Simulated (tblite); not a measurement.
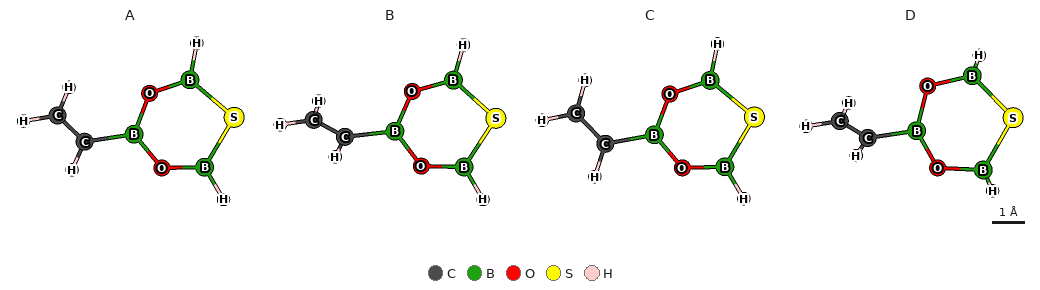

4 geometries from one relaxation of C₂H₅B₃O₂S, in shuffled order. The picture is a ball-and-stick view, seen face on.

All numbers below come from tblite 0.8.0, GFN2-xTB geometry optimisation, gas phase. 

Question: Put them in the order of the run, from the start to the converged end.

Answer: D, B, A, C. They are steps 0, 18, 56, 113, at +69.9 kcal/mol, +3.98 kcal/mol, +1.05 kcal/mol relative to the last. The atom that moves furthest after the best rigid fit is an H atom (1.36 Å). By element the largest moves are H 1.36 Å, O 0.77 Å, S 0.60 Å, B 0.55 Å, C 0.46 Å. Near-neighbour distances that change, for instance: B–O 1.464 → 1.333 Å, B–O 1.480 → 1.367 Å, B–S 1.898 → 1.812 Å, B–H 1.204 → 1.170 Å. Among the angles between lasting bonds that change: B–O–B 112.1° → 128.9°, B–O–B 113.1° → 128.9°, C–B–O 113.0° → 120.0°. After 113 geometry steps the energy has fallen by 69.9 kcal/mol.

The GFN2-xTB geometry optimisation behind this (13 atoms in its input) needed 1.1 s (wall time) on one thread of Arm Neoverse N1, with a peak memory of 0.18 GiB. The host was shared, so the time is rough.
